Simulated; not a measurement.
NaPtN

Input

```
crystal:
  lattice:
    - [1.87460169, 1.08230179, 6.21948999]
    - [-1.87460169, 1.08230179, 6.21948999]
    - [0.0, -2.16460358, 6.21948999]
  atoms:
    - { symbol: Na, position: [0.74157135, 0.74157135, 0.74157135] }
    - { symbol: Na, position: [0.25842865, 0.25842865, 0.25842865] }
    - { symbol: Pt, position: [0.62116735, 0.62116735, 0.62116735] }
    - { symbol: Pt, position: [0.37883265, 0.37883265, 0.37883265] }
    - { symbol: "N", position: [0.13052214, 0.13052214, 0.13052214] }
    - { symbol: "N", position: [0.86947786, 0.86947786, 0.86947786] }
kpoints:
  mp_grid: { grid: [6, 6, 6] }
hamiltonian:
  xc: pbesol
scf:
  occupations: { method: fermi_dirac, width: 0.03 }
relax:
  f_tol: 0.01
  cell: {}
  max_steps: 120
output:
  write_density: true
  write_potential: true
  elf: true
  volumetric_format: npy
```

Run with:

```sh
dft run input.yaml --threads 2 --pin off --max-ram 2211MiB --backend cpu --events-out ev --progress --plain --runs-dir out
```

Below, planes, directions and counts refer to the conventional cell (a = 3.21 Å, b = 3.21 Å, c = 30.68 Å, α = 90.00°, β = 90.00°, γ = 120.00°).

The fields are those of the run's last geometry, not of the input's.

Space group R-3m; a cell that goes back to a database of computed crystals (as listed there, or changed since), not necessarily the ambient phase; started from the YOF-166 prototype, which need not be the ambient phase.

Method: DFT, PBEsol, plane waves, PAW.

Question: What will maps of the valence pseudo-density and electron localisation function show?

Answer: Pt–N (2.05 Å): ρ at the midpoint is about 0.95 e/Å³; the ELF peaks at about 0.80 in the valence shell of N, 0.6 Å from its nucleus, and is about 0.30 at the midpoint.
Na–N (2.44 Å): the density is about 0.16 e/Å³ at the midpoint; the ELF peaks at about 0.85 in the valence shell of N, 0.6 Å from its nucleus, and is about 0.15 at the midpoint (a closed-shell, largely ionic contact).
The ELF has a maximum of about 0.75 in the space between the atoms, 2.4 Å from six Na atoms, on no atom or two-centre bond.

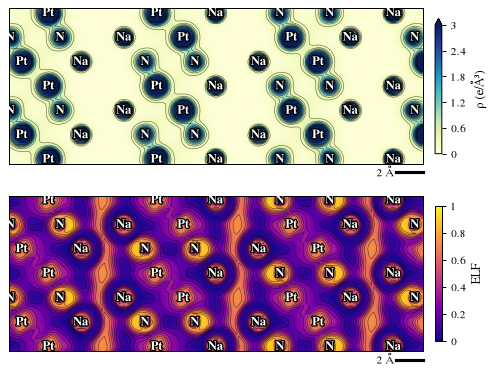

Computed valence pseudo-density and electron localisation function on the (110) plane of the conventional cell, in this order. 

Timing: the PBEsol relaxation behind this (6 atoms in its input) took 1.8 min of wall time on 2 threads of Arm Neoverse V2, with a peak memory of 0.44 GiB. The host was shared, so the time is rough. The program was a development build.
